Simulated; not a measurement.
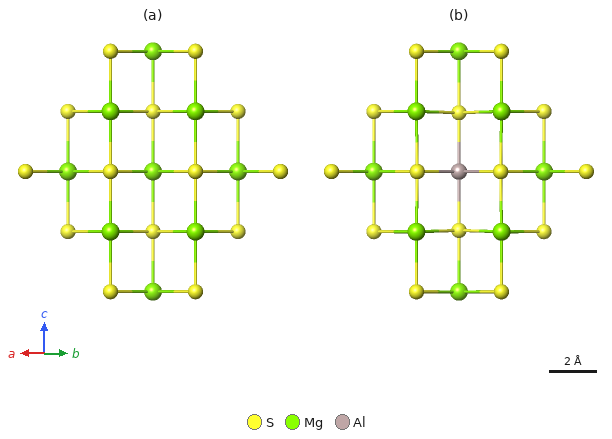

Left: perfect MgS. Right: the same region with one point defect, after relaxing the atoms in a supercell of 64 sites. A ball-and-stick model of the atoms within 6.0 Å of one point, in a slice 4.2 Å thick across the line of sight, seen along [110].

These are results of DFT, PBEsol, PAW, plane waves, not measurements. Settings: plane-wave cutoff 420 eV; k-point mesh 1 × 1 × 1; mesh shifted by (0.25, 0.25, 0.25); collinear spin. Fermi-Dirac smearing of 0.01 eV. The axes drawn are those of the host's conventional cell.

> What kind of defect was made?

A magnesium atom is replaced by aluminium.

The charge state of the cell is 0.

> How does the lattice respond?

In the host the Mg atom has 6 S at 2.59 Å; the Al atom ends with 6 S at 2.53 to 2.54 Å. Of the host's atoms, a sulfur atom moves furthest from its site, by 0.06 Å. The cell's net moment is 1.00 μB.

Timing: the PBEsol relaxation behind this (64 atoms in its input) took 7 s on one NVIDIA GB300 GPU, with 8 threads of Arm Neoverse V2. The machine was shared, so the time is rough. The program was a development build.
